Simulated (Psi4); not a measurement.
**C2H6O2 (ethylene glycol) at 4 levels**

Wanted: a comparison of 4 runs (B3LYP/6-31G*, TPSSh/6-31G*, wB97X-V/6-31G*) of C2H6O2 (ethylene glycol). 

The calculation is run with Psi4 1.11.

### 1 Starting point

C2H6O2: 10 atoms, total charge 0, spin state singlet. As SMILES, `OCCO`. The C3–O4 distance was set to 2.127 Å, away from the relaxed value. At this shape a bond of the SMILES string is far longer than usual.

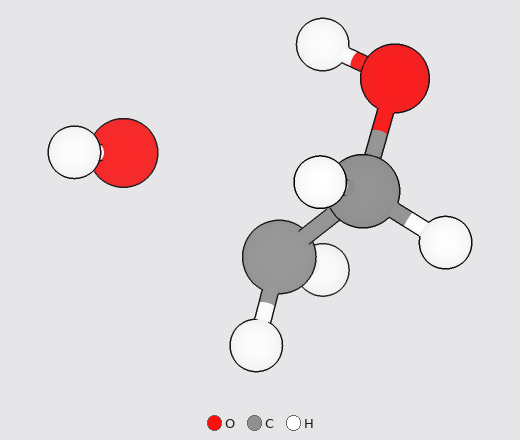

The structure, seen from a chosen angle (oxygen red, carbon grey, hydrogen white).

### 2 Energy and gradient at B3LYP/6-31G(d) (spherical functions) (run 1)

job.py reads:

```python
import psi4

psi4.set_memory('2200 MB')
psi4.set_num_threads(1)
psi4.set_output_file('c2h6o2.out', False)

mol = psi4.geometry("""
0 1
O
C 1 1.404912
C 2 1.511299 1 111.30741
O 3 2.1272 2 110.79802 1 -56.66016
H 1 0.964004 2 106.30485 3 41.90361
H 2 1.102999 1 110.94553 5 -80.17164
H 2 1.093663 6 107.35836 1 117.33749
H 3 1.0976 2 110.58739 7 59.77529
H 3 1.092331 8 108.25637 2 120.26411
H 4 0.961228 3 108.41044 9 169.09999
units angstrom
symmetry c1
""")

psi4.set_options({
    'reference': 'rks',
    'puream': True,
    'e_convergence': 1e-09,
    'd_convergence': 1e-08,
    'scf_type': 'pk',
    'dft_radial_points': 99,
    'dft_spherical_points': 590,
})

E, wfn = psi4.gradient("b3lyp/6-31G*", molecule=mol, return_wfn=True)
psi4.oeprop(wfn, "MULLIKEN_CHARGES", "MAYER_INDICES", "WIBERG_LOWDIN_INDICES")
print('gradient / Eh bohr^-1')
print(E.np.round(6))
print(f'energy = {wfn.energy():.10f} Eh')
```

Started as:

```console
$ python job.py
```

c2h6o2.out:

```text
[...]
  Running in c1 symmetry.
[...]
  Nuclear repulsion =  121.762650718125627
[...]
  Multiplicity = 1
[...]
  Nalpha       = 17
  Nbeta        = 17
[...]
    Number of basis functions: 68
[...]
   @RKS iter   1:  -229.84106656468896   -6.04567e-01   1.22536e-02 ADIIS/DIIS
[...]
   @RKS iter  13:  -230.13791510858869   -9.37916e-13   2.20335e-09 DIIS
[...]
  @RKS Final Energy:  -230.13791510858869
   => Energetics <=
    Nuclear Repulsion Energy =            121.7626507181256272
    One-Electron Energy =                -555.1234879109380245
    Two-Electron Energy =                 227.6315831988666218
    DFT Exchange-Correlation Energy =     -24.4086611146429249
    Empirical Dispersion Energy =           0.0000000000000000
    VV10 Nonlocal Energy =                  0.0000000000000000
    Total Energy =                       -230.1379151085886861
[...]
  -Total Gradient:
     Atom            X                  Y                   Z
    ------   -----------------  -----------------  -----------------
       1       -0.009035933676    -0.007407704356     0.004520609527
       2        0.028836701120     0.013866719091     0.009167302257
       3        0.017023939377     0.003178102889    -0.000919767343
       4       -0.072755734899    -0.026120672201    -0.006725451233
       5        0.007532670363     0.006320106281     0.001048494965
       6       -0.001079013659    -0.002201471513    -0.001677318284
       7       -0.004671600735     0.002267455981    -0.003725218619
       8        0.015603066642     0.010033226683     0.002823391927
       9        0.014345749848     0.014376241781     0.009363860249
      10        0.004200982489    -0.014310747510    -0.013874399600
[...]
```

Standard output:

```text
gradient / Eh bohr^-1
[[-0.009036 -0.007408  0.004521]
 [ 0.028837  0.013867  0.009167]
 [ 0.017024  0.003178 -0.00092 ]
 [-0.072756 -0.026121 -0.006725]
 [ 0.007533  0.00632   0.001048]
 [-0.001079 -0.002201 -0.001677]
 [-0.004672  0.002267 -0.003725]
 [ 0.015603  0.010033  0.002823]
 [ 0.014346  0.014376  0.009364]
 [ 0.004201 -0.014311 -0.013874]]
energy = -230.1379151086 Eh
```

Wall time 25 s (1 thread of Intel Xeon Platinum 8259CL at 2.50GHz (Skylake/Cascade Lake), shared host); peak memory 1.2 GiB.

### 3 A single-point energy at TPSSh/6-31G(d) (spherical functions) (run 2)

calc.dat reads:

```
memory 2.2 GB

molecule {
  0 1
  O
  C 1 1.404912
  C 2 1.511299 1 111.30741
  O 3 2.1272 2 110.79802 1 -56.66016
  H 1 0.964004 2 106.30485 3 41.90361
  H 2 1.102999 1 110.94553 5 -80.17164
  H 2 1.093663 6 107.35836 1 117.33749
  H 3 1.0976 2 110.58739 7 59.77529
  H 3 1.092331 8 108.25637 2 120.26411
  H 4 0.961228 3 108.41044 9 169.09999
  symmetry c1
  no_reorient
  no_com
}

set globals {
  basis                6-31G*
  puream               true
  e_convergence        1e-09
  d_convergence        1e-08
  scf_type             pk
  dft_radial_points    99
  dft_spherical_points 590
}

e, wfn = energy("tpssh", return_wfn=True)
oeprop(wfn, "DIPOLE", "MULLIKEN_CHARGES", "WIBERG_LOWDIN_INDICES")
```

Started as:

```console
$ psi4 -i calc.dat -o calc.out -n 1
```

calc.out:

```text
[...]
  Running in c1 symmetry.
[...]
  Nuclear repulsion =  121.762650718125627
[...]
  Multiplicity = 1
[...]
  Nalpha       = 17
  Nbeta        = 17
[...]
    Number of basis functions: 68
[...]
   @RKS iter   1:  -229.85686491423968   -5.81697e-01   1.20244e-02 DIIS/ADIIS
[...]
   @RKS iter  13:  -230.14120511721785   -5.68434e-13   2.38772e-09 DIIS
[...]
  @RKS Final Energy:  -230.14120511721785
   => Energetics <=
    Nuclear Repulsion Energy =            121.7626507181256272
    One-Electron Energy =                -555.0684844591199862
    Two-Electron Energy =                 230.4562045398681107
    DFT Exchange-Correlation Energy =     -27.2915759160916274
    Empirical Dispersion Energy =           0.0000000000000000
    VV10 Nonlocal Energy =                  0.0000000000000000
    Total Energy =                       -230.1412051172178508
[...]
 Multipole Moments:
 ------------------------------------------------------------------------------------
     Multipole            Electronic (a.u.)      Nuclear  (a.u.)        Total (a.u.)
 ------------------------------------------------------------------------------------
 L = 1.  Multiply by 2.5417464519 to convert [e a0] to [Debye]
 Dipole X            :         -0.5266482            0.5875420            0.0608938
 Dipole Y            :         -0.4134773            0.8347639            0.4212865
 Dipole Z            :         -1.7002012            2.6685527            0.9683515
 Magnitude           :                                                    1.0577783
[...]
```

It took 64 s on 1 thread of Intel Xeon Platinum 8259CL at 2.50GHz (Skylake/Cascade Lake), shared host; peak memory 1.5 GiB.

Run 3 isn't shown in full; the table further down has it.

### 4 A single-point energy at B3LYP/6-31G(d) (Cartesian functions) (run 4)

job.in reads:

```
memory 2.2 GB

molecule molecule1 {
  0 1
  O      3.38599237     0.98710600     0.60678917
  C      1.25545845     1.15706797     2.18172472
  C     -0.50996149    -1.05185180     1.78127285
  O     -1.62709199    -1.30591414    -2.07183903
  H      2.77644231     0.44220347    -1.02113430
  H      0.22338453     2.93724667     1.84951086
  H      1.92381678     1.18751146     4.13715662
  H     -2.14937449    -0.91356164     3.04434690
  H      0.47704246    -2.81725284     2.19374337
  H     -2.77674467     0.05491544    -2.42674849
  units au
  symmetry c1
  no_reorient
  no_com
}

set basis 6-31G*
set puream false
set e_convergence 1e-09
set d_convergence 1e-08
set scf_type pk
set dft_radial_points 99
set dft_spherical_points 590

e, wfn = energy("b3lyp", return_wfn=True)
oeprop(wfn, "LOWDIN_CHARGES", "QUADRUPOLE", "DIPOLE", title="B3LYP")
```

Started as:

```console
$ psi4 -n 1 job.in job.out
```

job.out:

```text
[...]
  Running in c1 symmetry.
[...]
  Nuclear repulsion =  121.762665529390048
[...]
  Multiplicity = 1
[...]
  Nalpha       = 17
  Nbeta        = 17
[...]
    Number of basis functions: 72
[...]
   @RKS iter   1:  -229.84645595105144   -6.07713e-01   1.16766e-02 DIIS/ADIIS
[...]
   @RKS iter  13:  -230.14255643133421   -1.42109e-12   2.06490e-09 DIIS
[...]
  @RKS Final Energy:  -230.14255643133421
   => Energetics <=
    Nuclear Repulsion Energy =            121.7626655293900484
    One-Electron Energy =                -555.0803365575370663
    Two-Electron Energy =                 227.5580885776903415
    DFT Exchange-Correlation Energy =     -24.3829739808775550
    Empirical Dispersion Energy =           0.0000000000000000
    VV10 Nonlocal Energy =                  0.0000000000000000
    Total Energy =                       -230.1425564313342136
[...]
 Multipole Moments:
 ------------------------------------------------------------------------------------
     Multipole            Electronic (a.u.)      Nuclear  (a.u.)        Total (a.u.)
 ------------------------------------------------------------------------------------
 L = 1.  Multiply by 2.5417464519 to convert [e a0] to [Debye]
 Dipole X            :        -19.6182874           19.0187517           -0.5995357
 Dipole Y            :          1.4177112           -1.0281055            0.3896056
 Dipole Z            :        -19.0325354           19.8344615            0.8019261
 Magnitude           :                                                    1.0743934
 L = 2.  Multiply by 1.3450342976 to convert [e a0^2] to [Debye ang]
 Quadrupole XX       :       -168.7122152          147.9336960          -20.7785193
 Quadrupole XY       :        -62.8741430           60.3073277           -2.5668153
[...]
```

It took 21 s on 1 thread of Intel Xeon Platinum 8259CL at 2.50GHz (Skylake/Cascade Lake), shared host; peak memory 1.3 GiB.

### 5 Overview of the runs

```tsv
run	level	task	Cartesian functions	energy (Eh)	dipole moment (D)	HOMO energy (eV)	LUMO energy (eV)	wall time
1	B3LYP/6-31G* (spherical functions)	gradient	no	-230.137915	2.71	-7.16	-2.27	25 s
2	TPSSh/6-31G* (spherical functions)	energy	no	-230.141205	2.69	-6.52	-2.57	64 s
3	wB97X-V/6-31G* (spherical functions)	energy	no	-230.051562	2.85	-10.06	0.29	5.7 min
4	B3LYP/6-31G* (Cartesian functions)	energy	yes	-230.142556	2.73	-7.19	-2.30	21 s
```

### 6 Results

```
            quantity          value
 run 4: total energy  -230.14256 Eh
run 4: dipole moment         2.73 D
  run 4: HOMO energy       -7.19 eV
  run 4: LUMO energy       -2.30 eV
run 4: HOMO–LUMO gap        4.89 eV
```

The dipole moment (its size) runs from 2.69 D (TPSSh/6-31G*) to 2.85 D (wB97X-V/6-31G*). The HOMO–LUMO gap runs from 3.95 eV (TPSSh/6-31G*) to 10.36 eV (wB97X-V/6-31G*). Totals of different functionals can't be ranked against each other. In all runs a closed-shell determinant meets a far-stretched bond; if it breaks into open shells, such a determinant describes it badly, and no broken-symmetry solution was shown. All runs together took 7.6 min, the longest 5.7 min.
